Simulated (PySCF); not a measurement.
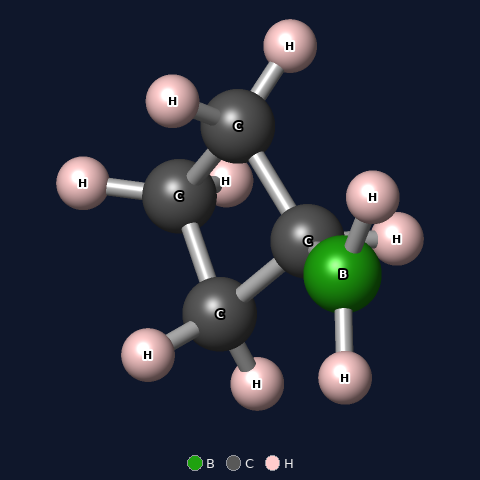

Structure of C₄H₉B, SMILES BC1CCC1.

Simulated rotational absorption lines between 2 and 8 GHz at 3 K: rigid rotor with the equilibrium constants and dipole of one optimised conformer (PBE0-D3(BJ)/def2-SVP, PySCF), commonest isotopes; no centrifugal distortion, hyperfine structure, internal rotation or nuclear-spin weights; lines within 1 MHz of each other are summed. Lines of different type are drawn apart.

Question: What are the rotational constants, and what kind of rotor is it?

Answer: Rotational constants A, B, C = 9.916, 4.273, 3.324 GHz; Ray's κ = −0.71, an asymmetric top on the prolate side.

Question: Which dipole components drive the lines?

Answer:
|μa|, |μb|, |μc| = 0.68, 0.01, 0.33 D; a-type lines carry 68 % of the intensity in this range.

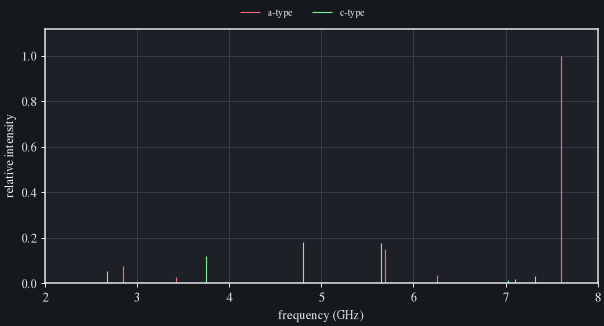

Known limits of this run: coarse grid, loose stop and no frequency check, small forces are noise and the end may be a saddle.

Time and hardware: the PBE0-D3(BJ)/def2-SVP geometry optimisation behind this (14 atoms in its input) took 52 s of wall time on one thread of Arm Neoverse V1, with a peak memory of 0.48 GiB. The host was shared, so the time is rough.
